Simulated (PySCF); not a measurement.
# C$_{4}$H$_{6}$SSi: what the fields show

The calculation's input:

```
{"job": {"kind": "nmr", "xc": "PBE0", "basis": "pcSseg-1"}, "charge": 0, "multiplicity": 1}
C      2.494093    -0.531185     0.230893
C      1.398774    -0.300382    -0.195542
C      0.063048    -0.023836    -0.650252
C     -0.967032    -1.063405    -0.174423
S     -2.310287    -0.006022     0.509783
Si    -0.818606     1.495557     0.131742
H      3.461590    -0.736959     0.579246
H      0.069766     0.031458    -1.742654
H     -1.365594    -1.690387    -0.969325
H     -0.582126    -1.696177     0.623288
H     -0.194554     2.005818     1.343187
H     -1.247874     2.514834    -0.814804
```

Command:

```sh
OMP_NUM_THREADS=1 python probes_run.py task.json out
```

Geometry: GFN2-xTB.

Theory: PBE0/pcSseg-1, SCF density, gas phase, non-relativistic (PySCF).

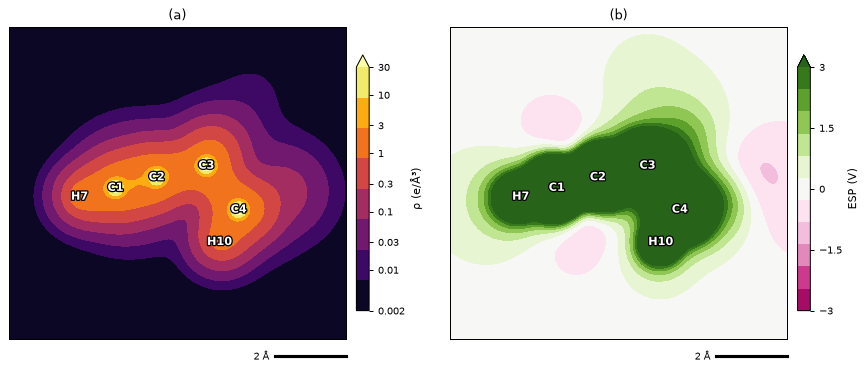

Figure 1. (a) total electron density; (b) electrostatic potential on the plane of atoms C2, C3 and C4.

Interpret the plot.

Answer.
- The plane passes through C and H nuclei.
- C–C (1.20 Å): the density is about 2.7 e/Å³ at the midpoint.
- C–H (1.05 Å): ρ is about 2.1 e/Å³ halfway.
- In this plane, outside the dense part of the molecule, the potential is most negative (−0.9 V) near S5, which lies off the plane.

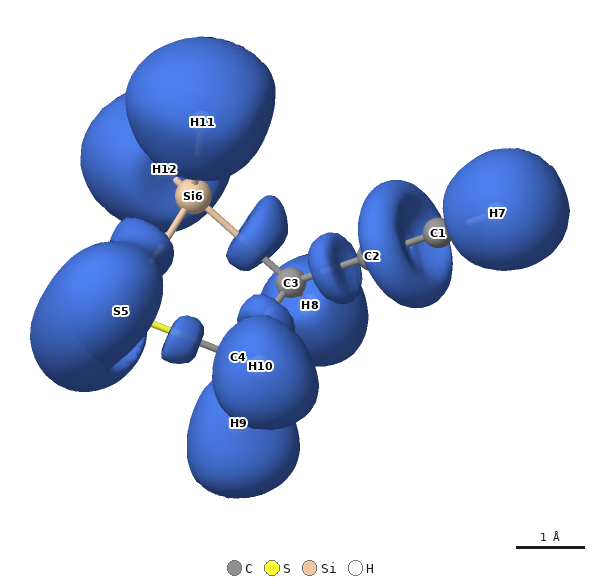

Figure 2. Isosurface of the electron localisation function at 0.8 (blue), seen at a tilt. Only the valence region is drawn (cores and ρ < 0.01 e/Å³ removed).

Identify the bonds, lone pairs and shells in this picture.

Answer. The ELF exceeds this value in three regions between bonded C–C atoms (shared pairs), one region between bonded C–S atoms (shared pairs), one region between bonded C–Si atoms (shared pairs), six regions around hydrogen nuclei and one region on S in which the atom's valence shell and bonds are merged. Along the contacts the grid gives the following. C–C (1.20 Å): the ELF peaks at about 0.85 between the atoms; a short, multiple covalent bond. C–S (1.84 Å): the ELF peaks at about 0.90 between the atoms (a shared electron pair).

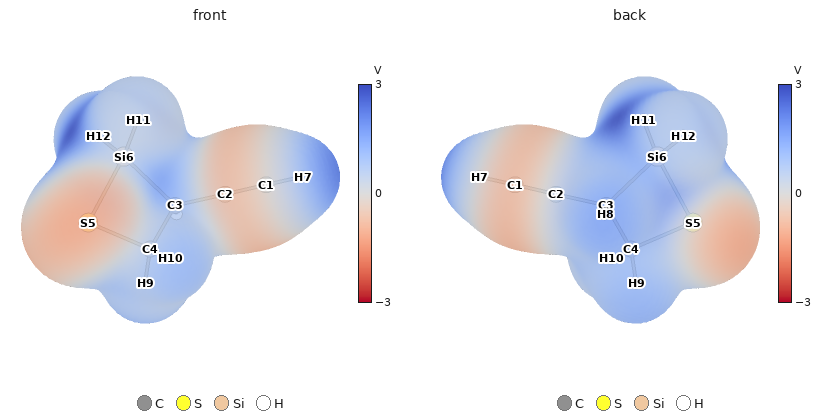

Figure 3. The electrostatic potential painted on the density surface at 0.004 e/bohr³, seen from the front and from behind; the colour scale runs from red (negative) to blue (positive).

Describe the electrostatic potential map.

Answer. The most negative region (about −1.1 V) lies over S5, the most positive (about +2.6 V) over Si6.

Run time: the PBE0/pcSseg-1 NMR shielding run behind this (12 atoms in its input) took 37 s of wall time on one thread of Arm Neoverse N1, with a peak memory of 0.7 GiB. The host was shared with other jobs.
